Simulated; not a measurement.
# Bands of HfSeS along high-symmetry lines

A single layer of HfSeS with a hexagonal cell, 3.0 Å from its lowest to its highest nuclei, a = 3.630 Å in the plane. The bands below were computed with PBEsol (a plane-wave cutoff of 420 eV and 6 × 6 × 1 k-points). Dots are the computed points. Zero is the top of the valence band.

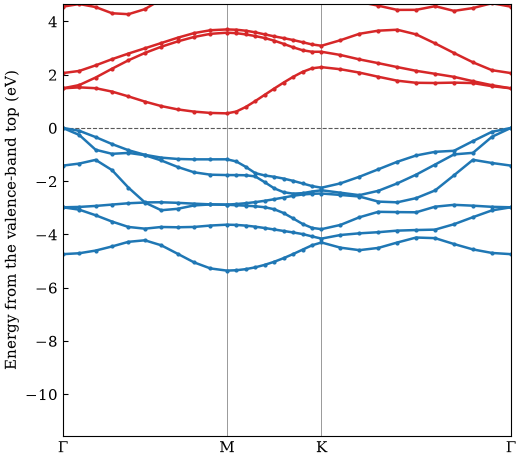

Along this path the valence-band top lies at Γ and the conduction-band bottom at M. That makes an indirect gap of 0.55 eV. Vertical transitions start at 1.49 eV, at Γ. The top valence bands (6 of them) reach down to −5.4 eV. Spin–orbit coupling is left out.

| point | highest filled (eV) | lowest empty (eV) | difference (eV) |
| --- | --- | --- | --- |
| Γ | 0.00 | 1.49 | 1.49 |
| M | −1.18 | 0.55 | 1.73 |
| K | −2.24 | 2.28 | 4.53 |

Cost of the run (SCF and bands, PBEsol, HfSeS, 3 atoms, k-mesh 6×6×1, cutoff 420 eV): 7 s of wall time on 4 threads of Arm Neoverse V1, shared host.
